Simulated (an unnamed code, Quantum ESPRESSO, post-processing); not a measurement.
# honeycomb SiC, 1 layer: response to a perpendicular field, part 5 of 5

How does honeycomb SiC, 1 layer respond to a gate-like field without added charge?

Quantum ESPRESSO 7.5; plane-wave DFT, RPBE, GBRV ultrasoft pseudopotentials made under PBE; geometry and cross-check by the unnamed code with PAW datasets.

So far. Step 13 (Bands along a path: field 0.4 V/Å): Along this path the valence top lies at K and the conduction bottom at K. Step 14 (Valence density): The density integrates to 8.000 electrons, as the 8 of the input ask.

### Step 16. Charge moved by a field of 0.2 V/Å

Read from the output:

| Property | Result |
| --- | --- |
| largest charge moved across a plane | 0.001064 e/Å² |
| dipole step | -0.5459 eV |

Planar mean against z:

| z (Å) | planar mean (e/Å³) |
| --- | --- |
| 2 | 9.4e-9 |
| 3 | 1.3e-7 |
| 4 | 1.5e-6 |
| 5 | 1.7e-5 |
| 6 | 1.3e-4 |
| 7 | 6.7e-4 |
| 8 | 9.4e-5 |
| 9 | -1.2e-4 |
| 10 | -6.7e-4 |
| 11 | -1.2e-4 |
| 12 | -1.4e-5 |
| 13 | -1.2e-6 |
| 14 | -8.2e-8 |

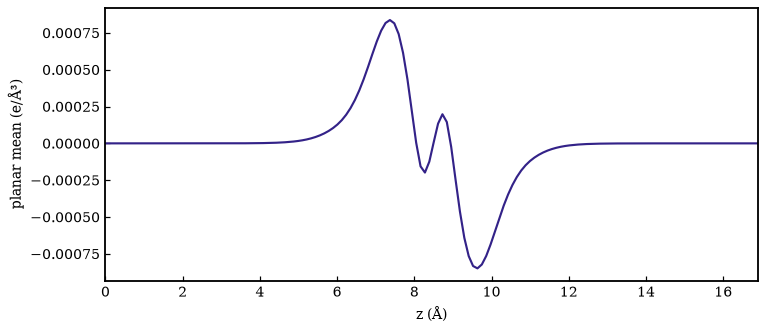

Planar mean, plotted against z.

Running integral, electrons below z against z:

| z (Å) | running integral, electrons below z (e/Å²) |
| --- | --- |
| 3 | 5.8e-8 |
| 4 | 7.1e-7 |
| 5 | 8.1e-6 |
| 6 | 7.1e-5 |
| 7 | 4.5e-4 |
| 8 | 0.00106 |
| 9 | 0.00105 |
| 10 | 3.6e-4 |
| 11 | 5.1e-5 |
| 12 | 5.0e-6 |
| 13 | 3.8e-7 |
| 14 | 2.6e-8 |

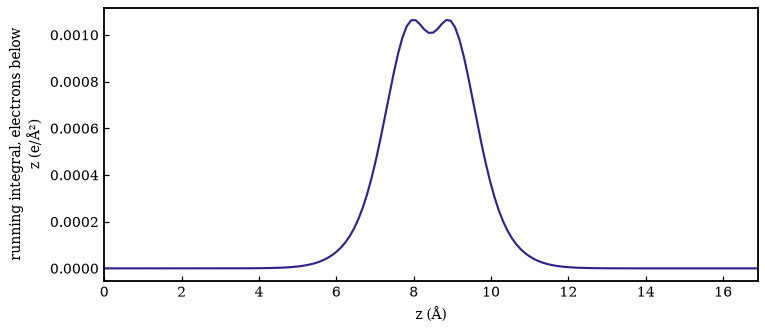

Running integral, electrons below z against z.

### Step 17. Polarisability from the dipole between 0 and 0.1 V/A

This step gave:

| Item | Value |
| --- | --- |
| change of slope in the vacuum | 0.10000 eV/Å |
| polarisability a cell | 1.805 Å³ |
| sheet polarisability 4πα/A | 2.731 Å |

Change of the potential energy, second field less first against z:

| z (Å) | change of the potential energy, second field less first (eV) |
| --- | --- |
| 0 | -0.356 |
| 2 | -0.513 |
| 4 | -0.313 |
| 6 | -0.115 |
| 8 | -0.00299 |
| 10 | 0.0330 |
| 12 | 0.214 |
| 14 | 0.414 |
| 16 | 0.614 |

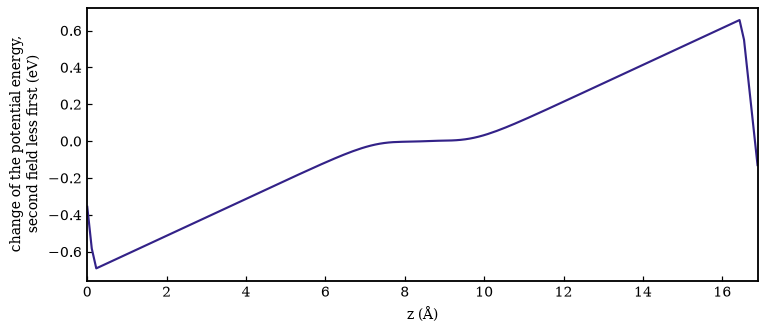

Change of the potential energy, second field less first, plotted against z.

### Step 18. Dipole against field

The dipole along the normal, dipole moment by applied field:

| applied field (V/Å) | dipole along the normal, dipole moment (e·Å) |
| --- | --- |
| 0.000 | 0 |
| 0.100 | 0.0125 |
| 0.200 | 0.0251 |
| 0.400 | 0.0502 |

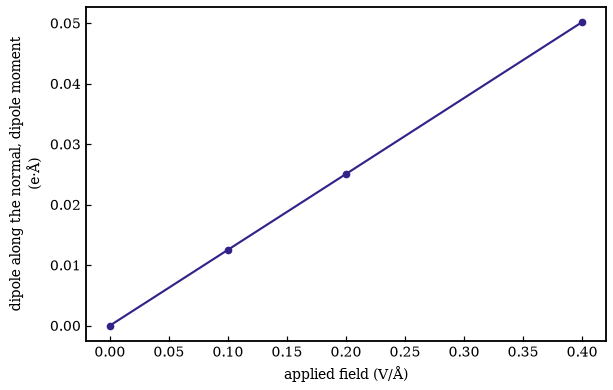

Dipole along the normal, dipole moment, plotted against applied field.

### Step 19. The same in the unnamed code: field 0.1 V/Å

A second code with its own PAW datasets, on the same atoms.

Level of this step: plane-wave DFT, PBE, unnamed-code PAW (unnamed code).

File input.yaml:

```yaml
crystal:
  lattice:
    - [3.0966258515, 0.0, 0.0]
    - [-1.5483129258, 2.6817566534, 0.0]
    - [0.0, 0.0, 17.0]
  atoms:
    - { symbol: C, position: [0.6666666667, 0.3333333333, 0.4999992924] }
    - { symbol: Si, position: [0.3333333333, 0.6666666667, 0.5000007076] }
kpoints:
  mp_grid: { grid: [12, 12, 1] }
hamiltonian:
  xc: pbe
scf:
  occupations: { method: fermi_dirac, width: 0.054 }
  convergence: { dr2_threshold: 1.0e-09 }
efield:
  axis: 3
  dipole_correction: true
  ramp_position: 0.97
  ramp_width: 0.04
  amplitude: 0.1
output:
  write_potential: true
  write_density: true
  volumetric_format: npy
```

The run is started by

```console
> dft run input.yaml --threads 2 --pin off --max-ram 4096MiB --backend cpu --events-out ev --progress --plain --runs-dir out
```

Numbers of over 12 decimals in the logs are rounded to 6 here.

Output:

```text
[...]
Crystal: 2 atoms, lattice volume = 141.175 Å³
Basis set: ecut = 420 eV, 2733 PW (Γ)
Bands: 8, of which v1, the nominal top of the filled ones, is band 4 counted from 1 (3 counted from 0)
Symmetry: 6 space group operations
k-points: 19 of 144 (time reversal used)
[...]
SCF iter   1: F=—  HF=-888.905572 eV  |F-HF|=—  |Δ(HF+E_count)|=         —  Δρ=6.77e-2  dr2=9.28e0  ethr=3.10e-3  p=0.014 e·Å  D=1.77e-2 V/Å  ΔV_dip=-0.30 eV  dr2_dipole=4.32e-5  V_vac-E_F(+/−)=7.77/6.53 eV  ⟨swp⟩=7.7  Hψ=1557  notcnv=0
[...]
SCF iter  10: F=-886.153781 eV  HF=-886.153781 eV  |F-HF|=3.41e-12  |Δ(HF+E_count)|=  9.87e-11  Δρ=1.58e-7  dr2=1.94e-11  ethr=1.25e-11  p=0.013 e·Å  D=1.61e-2 V/Å  ΔV_dip=-0.27 eV  dr2_dipole=2.99e-14  V_vac-E_F(+/−)=4.38/3.12 eV  ⟨swp⟩=6.2  Hψ=1027  notcnv=0
SCF 1 converged in 10 iterations: F = -886.153781 eV  dr2 = 1.94e-11
[...]
SCF converged after 10 iterations
Free energy (F): -886.153781 eV
[...]
Internal energy: -886.153781 eV  (E = F + TS)
E sigma→0 (E₀):  -886.153781 eV
Fermi energy:    -1.633044 eV
Dipole field:    D = 0.016127 V/Å  (p = 0.012582 e·Å, saw-weighted, corrected)
Work function:   not extracted (applied field tilts the vacuum); planar V_es + V_field profile in the machine report
[...]
--- Band table (eV; the first three rows and the last of 19) ---
[...]
```

It took 2.1 s on 2 threads of AMD EPYC 7R13 (Zen 3), shared host; peak memory 0.39 GiB; 3.8 s of CPU time.

This step gave:

```
free energy             : -886.1538 eV
Fermi energy            : -1.633 eV
gap by band count       : 2.544 eV
dipole along the normal : 0.01258 e·Å
```

At 0.1 V/Å the unnamed code's dipole is 0.0126 e Å against 0.0125 from pw.x, under another functional.

### Step 20. The same in the unnamed code: field -0.1 V/Å

input.yaml is the input of step 19 with these lines changed:

```diff
@@ -20,3 +20,3 @@
   ramp_width: 0.04
-  amplitude: 0.1
+  amplitude: -0.1
 output:
```

Output:

```text
[...]
Crystal: 2 atoms, lattice volume = 141.175 Å³
Basis set: ecut = 420 eV, 2733 PW (Γ)
Bands: 8, of which v1, the nominal top of the filled ones, is band 4 counted from 1 (3 counted from 0)
Symmetry: 6 space group operations
k-points: 19 of 144 (time reversal used)
[...]
Free energy (F): -886.153780 eV
[...]
Internal energy: -886.153780 eV  (E = F + TS)
E sigma→0 (E₀):  -886.153780 eV
Fermi energy:    -1.661567 eV
Dipole field:    D = -0.016113 V/Å  (p = -0.012571 e·Å, saw-weighted, corrected)
Work function:   not extracted (applied field tilts the vacuum); planar V_es + V_field profile in the machine report
[...]
--- Band table (eV; the first three rows and the last of 19) ---
[...]
[key lines of the parts left out:]
SCF converged after 10 iterations
```

Wall time 1.9 s (2 threads); peak memory 0.39 GiB.

Read from the output:

- Fermi energy: -1.662 eV
- dipole along the normal: -0.01257 e·Å

### Step 21. Dipole against field, the unnamed code

The dipole along the normal, dipole moment by applied field:

| applied field (V/Å) | dipole along the normal, dipole moment (e·Å) |
| --- | --- |
| -0.1000 | -0.0126 |
| 0.0000 | 3.6e-7 |
| 0.1000 | 0.0126 |

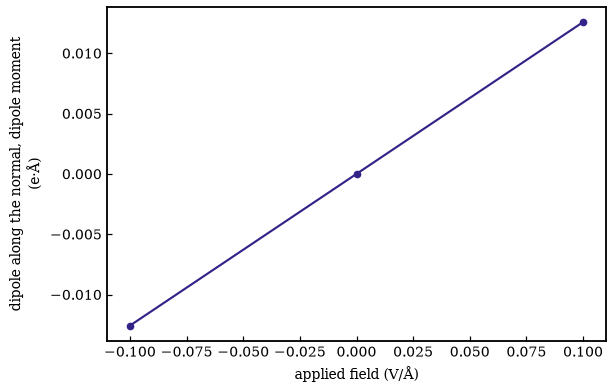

Dipole along the normal, dipole moment against applied field.

### Step 22. SCF with pw.x, with smearing = mv, degauss = 0.01 and diagonalization = cg

A sensitivity test on the input.

Level of this step: plane-wave DFT, RPBE, GBRV ultrasoft pseudopotentials made under PBE (Quantum ESPRESSO 7.5). input_dft overrides the functional of the files.

File f1.w0.in:

```
&control
  prefix = 'f1.w0'
  outdir = './out'
  pseudo_dir = './pseudo'
  calculation = 'scf'
  tprnfor = .true.
  tefield = .true.
  dipfield = .true.
/
&system
  ibrav = 0
  nat = 2
  ntyp = 2
  ecutwfc = 40
  ecutrho = 200
  input_dft = 'rpbe'
  occupations = 'smearing'
  smearing = 'mv'
  degauss = 0.01
  edir = 3
  emaxpos = 0.97
  eopreg = 0.04
  eamp = 0.00194469
/
&electrons
  conv_thr = 1e-09
  mixing_beta = 0.4
  electron_maxstep = 120
  mixing_mode = 'plain'
  diagonalization = 'cg'
/
ATOMIC_SPECIES
  C   12.0110  c_pbe_v1.2.uspp.F.UPF
  Si  28.0850  si_pbe_v1.uspp.F.UPF
CELL_PARAMETERS angstrom
  3.09662585152473 0.00000000000000 0.00000000000000
  -1.54831292576236 2.68175665343603 -0.00000000000000
  0.00000000000000 -0.00000000000000 17.00000000000000
ATOMIC_POSITIONS crystal
  C   0.666666666667 0.333333333333 0.499999292395
  Si  0.333333333333 0.666666666667 0.500000707605
K_POINTS automatic
  12 12 1 0 0 0
```

The run is started by

```console
> OMP_NUM_THREADS=1 mpirun -n 2 pw.x -nk 2 -in f1.w0.in > f1.w0.out
```

Output:

```text
[banner, memory and clock lines left out]
Program PWSCF v.7.5 starts
[citation notice left out]

[...]
bravais-lattice index     =            0
     lattice parameter (alat)  =       5.8518  a.u.
     unit-cell volume          =     952.6944 (a.u.)^3
     number of atoms/cell      =            2
     number of atomic types    =            2
     number of electrons       =         8.00
     number of Kohn-Sham states=            8
     kinetic-energy cutoff     =      40.0000  Ry
     charge density cutoff     =     200.0000  Ry
     scf convergence threshold =      1.0E-09
     mixing beta               =       0.4000
     number of iterations used =            8  plain     mixing
     Exchange-correlation= RPBE
                           (   1   4  44   4   0   0   0)

[...]
PseudoPot. # 1 for C  read from file:
     ./pseudo/c_pbe_v1.2.uspp.F.UPF
     Pseudo is Ultrasoft + core correction, Zval =  4.0
     Generated by new atomic code, or converted to UPF format
     Using radial grid of  721 points,  4 beta functions with:
                l(1) =   0
                l(2) =   0
                l(3) =   1
                l(4) =   1
     Q(r) pseudized with  8 coefficients,  rinner =    1.100   1.100   1.100

     PseudoPot. # 2 for Si read from file:
     ./pseudo/si_pbe_v1.uspp.F.UPF
     Pseudo is Ultrasoft + core correction, Zval =  4.0
     Generated by new atomic code, or converted to UPF format
     Using radial grid of  899 points,  6 beta functions with:
                l(1) =   0
                l(2) =   0
                l(3) =   1
                l(4) =   1
                l(5) =   2
                l(6) =   2
     Q(r) pseudized with  8 coefficients,  rinner =    0.900   0.900   0.900
                                                       0.900   0.900

     atomic species   valence    mass     pseudopotential
     C                 4.00    12.01100     C ( 1.00)
     Si                4.00    28.08500     Si( 1.00)

     No symmetry found

[...]
number of k points=    74  Marzari-Vanderbilt smearing, width (Ry)=  0.0100
[...]
Dense  grid:    45535 G-vectors     FFT dimensions: (  27,  27, 150)

     Smooth grid:    32583 G-vectors     FFT dimensions: (  24,  24, 135)

     Initial potential from superposition of free atoms

     starting charge       7.9993, renormalised to       8.0000

     negative rho (up, down):  4.249E-04 0.000E+00

     Adding external electric field

     Computed dipole along edir(3) :
        Dipole               -0.0000 Ry au,         -0.0000 Debye
        Dipole field         -0.0000 Ry au,

        E field amplitude [Ha a.u.]:  1.9447E-03
        Potential amp.        0.1199 Ry
        Total length         30.8403 bohr

     Starting wfcs are    8 randomized atomic wfcs

     Self-consistent Calculation

     iteration #  1     ecut=    40.00 Ry     beta= 0.40
     CG style diagonalization
     ethr =  1.00E-02,  avg # of iterations =  3.7

     negative rho (up, down):  3.505E-04 0.000E+00

     Adding external electric field

     Computed dipole along edir(3) :
        Dipole                0.0186 Ry au,          0.0473 Debye
        Dipole field          0.0002 Ry au,

        E field amplitude [Ha a.u.]:  1.9447E-03
        Potential amp.        0.1048 Ry
        Total length         30.8403 bohr

     total energy              =     -20.93450212 Ry
     estimated scf accuracy    <       0.69128478 Ry

     iteration #  2     ecut=    40.00 Ry     beta= 0.40
[...]
negative rho (up, down):  3.819E-04 0.000E+00

[...]
Dipole                0.0224 Ry au,          0.0570 Debye
[...]
E field amplitude [Ha a.u.]:  1.9447E-03
[...]
total energy              =     -21.06326176 Ry
     estimated scf accuracy    <       0.01811323 Ry

     iteration #  3     ecut=    40.00 Ry     beta= 0.40
[...]
negative rho (up, down):  4.637E-04 0.000E+00

[...]
Dipole                0.0209 Ry au,          0.0531 Debye
[...]
E field amplitude [Ha a.u.]:  1.9447E-03
[...]
total energy              =     -21.06585542 Ry
     estimated scf accuracy    <       0.00607732 Ry

     iteration #  4     ecut=    40.00 Ry     beta= 0.40
[...]
negative rho (up, down):  4.705E-04 0.000E+00

[...]
Dipole                0.0234 Ry au,          0.0595 Debye
[...]
E field amplitude [Ha a.u.]:  1.9447E-03
[...]
total energy              =     -21.06666423 Ry
     estimated scf accuracy    <       0.00073628 Ry

     iteration #  5     ecut=    40.00 Ry     beta= 0.40
[...]
c_bands:  1 eigenvalues not converged
     c_bands:  1 eigenvalues not converged
[...]
negative rho (up, down):  4.817E-04 0.000E+00

[...]
Dipole                0.0230 Ry au,          0.0583 Debye
[...]
E field amplitude [Ha a.u.]:  1.9447E-03
[...]
total energy              =     -21.06669110 Ry
     estimated scf accuracy    <       0.00017905 Ry

     iteration #  6     ecut=    40.00 Ry     beta= 0.40
[...]
negative rho (up, down):  4.869E-04 0.000E+00

[...]
Dipole                0.0238 Ry au,          0.0604 Debye
[...]
E field amplitude [Ha a.u.]:  1.9447E-03
[...]
total energy              =     -21.06672873 Ry
     estimated scf accuracy    <       0.00001697 Ry

[...]
iteration #  9     ecut=    40.00 Ry     beta= 0.40
[...]
c_bands:  1 eigenvalues not converged
[...]
negative rho (up, down):  4.935E-04 0.000E+00

[...]
Dipole                0.0237 Ry au,          0.0602 Debye
[...]
E field amplitude [Ha a.u.]:  1.9447E-03
[...]
total energy              =     -21.06673218 Ry
     estimated scf accuracy    <       0.00000002 Ry

     iteration # 10     ecut=    40.00 Ry     beta= 0.40
[...]
negative rho (up, down):  4.943E-04 0.000E+00

[...]
Dipole                0.0237 Ry au,          0.0602 Debye
[...]
E field amplitude [Ha a.u.]:  1.9447E-03
[...]
total energy              =     -21.06673219 Ry
     estimated scf accuracy    <          5.1E-09 Ry

     iteration # 11     ecut=    40.00 Ry     beta= 0.40
[...]
negative rho (up, down):  4.947E-04 0.000E+00

[...]
Dipole                0.0237 Ry au,          0.0602 Debye
[...]
E field amplitude [Ha a.u.]:  1.9447E-03
[...]
total energy              =     -21.06673219 Ry
     estimated scf accuracy    <          4.1E-09 Ry

     iteration # 12     ecut=    40.00 Ry     beta= 0.40
[...]
negative rho (up, down):  4.953E-04 0.000E+00

[...]
Dipole                0.0237 Ry au,          0.0602 Debye
[...]
E field amplitude [Ha a.u.]:  1.9447E-03
[...]
End of self-consistent calculation

          k = 0.0000 0.0000 0.0000 (  4031 PWs)   bands (ev):

   -16.4720  -6.5348  -4.1423  -4.1423   0.2502   1.5343   4.7161   4.7163

          k = 0.0000 0.0962 0.0000 (  4023 PWs)   bands (ev):

   -16.3581  -6.4156  -4.6408  -4.2777   0.4340   1.6802   2.0840   5.0772

[...]
the Fermi energy is    -2.0111 ev

!    total energy              =     -21.06673219 Ry
     estimated scf accuracy    <          2.7E-11 Ry
     smearing contrib. (-TS)   =       0.00000000 Ry
     internal energy E=F+TS    =     -21.06673219 Ry

     The total energy is F=E-TS. E is the sum of the following terms:
     one-electron contribution =    -111.41660817 Ry
     hartree contribution      =      57.20831988 Ry
     xc contribution           =      -7.98637984 Ry
     ewald contribution        =      41.12802063 Ry
     electric field correction =      -0.00008469 Ry

     convergence has been achieved in  12 iterations

     negative rho (up, down):  4.953E-04 0.000E+00

     Forces acting on atoms (cartesian axes, Ry/au):

     atom    1 type  1   force =    -0.00000001    0.00000001   -0.00091226
     atom    2 type  2   force =     0.00000001   -0.00000001    0.00091226

     Total force =     0.001290     Total SCF correction =     0.000003

[...]
```

Beside the run it was changed from:

| quantity | this run | unchanged run | difference |
| --- | --- | --- | --- |
| dipole along the normal (e·Å) | 0.01253 | 0.01253 | 0 |
| free energy (eV) | -286.6275 | -286.6275 | 0 |
| SCF iterations | 12 | 7 |  |

The free energy moves by +0 meV an atom.

This run starts from superposed atoms, the unchanged one from a saved density, so their iteration counts don't compare.

The physical values in this table stay within 0.05 %.

### Step 23. A check by hand

α = Δp/E = (0.01253 − (0.00000)) e Å / 0.1 V/Å = 0.1253 e Å²/V; times e/(4πε₀) = 14.40 V Å this is 1.805 Å³. With A = 8.304 Å², 4πα/A = 2.731 Å.

### Step 24. Results

```
polarisability along the normal, a cell    : 1.80 Å³
sheet polarisability 4πα/A                 : 2.73 Å
dipole without a field                     : 0 e·Å
Kohn-Sham ionisation potential, upper face : 4.95 eV
gap along the path at 0 V/Å                : 2.58 eV
gap along the path at 0.2 V/Å              : 2.58 eV
gap along the path at 0.4 V/Å              : 2.58 eV
```

What this shows: The sheet answers a field with a polarisability of 1.80 Å³ a cell, or 4πα/A = 2.73 Å (RPBE, GBRV ultrasoft (made under PBE)). In pw.x the dipole follows the field linearly over the range tried. A perfect conductor 2.73 Å thick would screen alike; the outer atoms lie 0.00 Å apart. At 0.1 V/Å the sheet takes 0.273 eV off the potential drop. At 0.2 V/Å the gap along the path is unchanged within 0.01 eV. Quantum ESPRESSO and the unnamed code give 1.805 and 1.811 Å³ for the polarisability (pw.x from 0 and 0.1 V/Å, the unnamed code from ±0.1 V/Å, under PBE), which agree. The ions stay at their zero-field places, so this is the electrons' response alone. Semilocal gaps are too small, and in strong fields empty levels can belong to the vacuum.

[Logs are printed without paths, hosts, clocks, repeated set-up lines and the standing remarks that a program may print on its own settings, such as how far it seeks lower states.]

[Hosts, paths, dates, database ids (printed as entryN), source tags and the programs' standing remarks are cut or masked in the printed files.]

[Maps of the electrostatic potential energy from the unnamed code leave out the sawtooth potential of an applied field or a dipole correction, so their vacuum need not be flat; planar profiles and work functions include it.]
